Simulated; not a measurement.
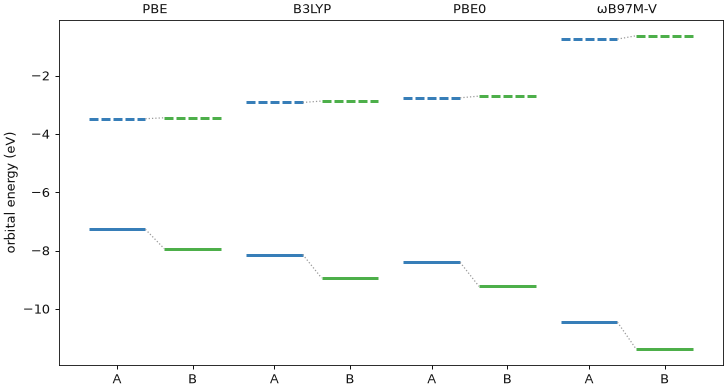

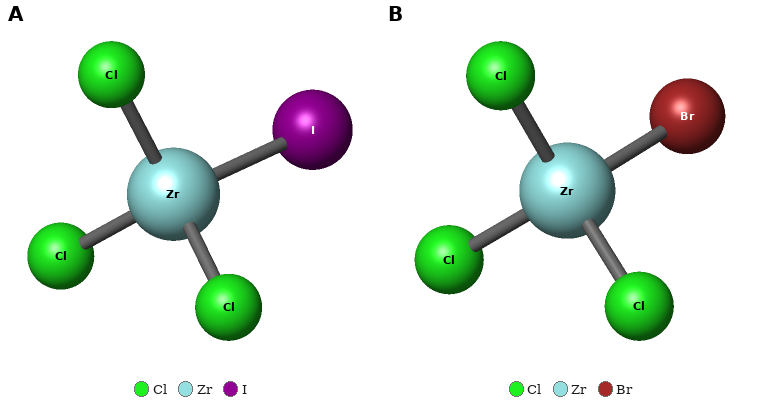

One change: A, ZrICl₃ (SMILES [Cl][Zr]([Cl])([Cl])[I]), becomes B, ZrBrCl₃ (SMILES [Cl][Zr]([Cl])([Cl])[Br]). I on Zr is replaced by Br. HOMO (solid) and LUMO (dashed) computed in def2-TZVPP at PBE0-D4/def2-TZVP geometries, both minima by their frequencies, gas phase.

### What does the change do to HOMO and LUMO?

PBE: the HOMO falls by 0.67 eV, the LUMO rises by 0.03 eV, and the separation goes from 3.79 to 4.49 eV. B3LYP: the HOMO falls by 0.81 eV, the LUMO rises by 0.05 eV, and the separation goes from 5.21 to 6.07 eV. PBE0: the HOMO falls by 0.83 eV, the LUMO rises by 0.06 eV, and the separation goes from 5.64 to 6.52 eV. ωB97M-V: the HOMO falls by 0.93 eV, the LUMO rises by 0.12 eV, and the separation goes from 9.71 to 10.76 eV.

### Do the functionals agree on the effect?

They agree on the direction for both levels; the HOMO shift lies between −0.93 and −0.67 eV and the LUMO shift between 0.03 and 0.12 eV, while the separations themselves differ by up to 6.3 eV between functionals.

Note: core potentials past krypton; spin-orbit coupling is left out, and with I it can shift these values.
